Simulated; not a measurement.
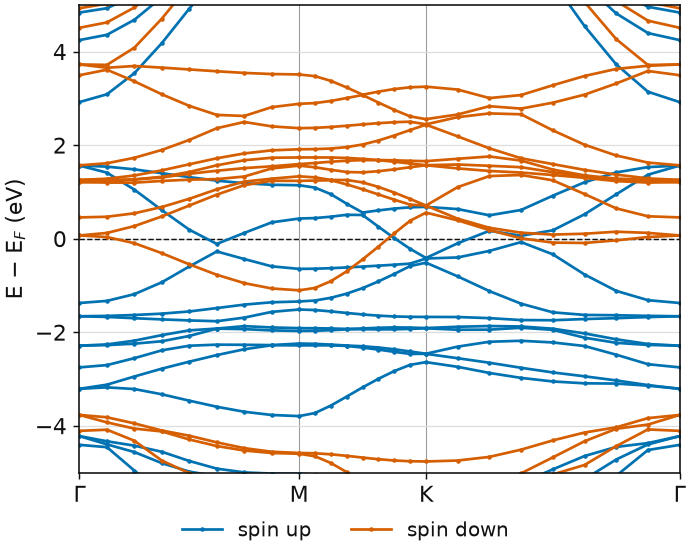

Band structure. Energies are counted from the Fermi level.

The input:

```
crystal:
  lattice:
    - [3.0119330092, 0.0, 0.0]
    - [-1.5059665046, 2.6084105004, 0.0]
    - [0.0, 0.0, 34.0]
  atoms:
    - { symbol: Mn, position: [0.3333333333, 0.6666666667, 0.5329699321], spin: 3.51 }
    - { symbol: Mn, position: [0.6666666667, 0.3333333333, 0.4670300679], spin: 3.51 }
    - { symbol: "N", position: [0.0, 0.0, 0.5] }
    - { symbol: F, position: [0.6666666667, 0.3333333333, 0.5676187387] }
    - { symbol: F, position: [0.3333333333, 0.6666666667, 0.4323812613] }
  periodic: [true, true, false]
basis:
  ecutwfc: 420
kpoints:
  mp_grid: { grid: [15, 15, 1] }
  band_path:
    path:
      - [0, 0, 0]
      - [0.5, 0, 0]
      - [0.3333333333333, 0.3333333333333, 0]
      - [0, 0, 0]
    npoints: 8
hamiltonian:
  xc: pbe
  dispersion: d3bj
scf:
  occupations: { method: gaussian, width: 0.1 }
output:
  forces: true
  stress: true
  eigenvalues: true
  populations: true
  write_density: true
  write_potential: true
  elf: true
  volumetric_format: npy
magnetization:
  spin_polarized: true
efield:
  axis: 3
  amplitude: 0.2
```

Launched with:
```bash
dft run input.yaml --threads 2 --pin off --max-ram 6144MiB --backend cpu --events-out ev --progress --plain --runs-dir out
```

> Is there a gap at the Fermi level?

A metal: 1 spin-up and 1 spin-down bands cross the Fermi level along this path.

> Which levels at Γ lie nearest to the Fermi level?

At Γ the nearest levels lie 1.37 eV below and 0.07 eV above the Fermi level.

> On which lines of the path do bands cross the Fermi level?

Bands cross the Fermi level on every line of the path.

Cost: the PBE+D3(BJ) single point behind this (5 atoms in its input) took 37 s (wall time) on 2 threads (processor not recorded). The program was a development build.
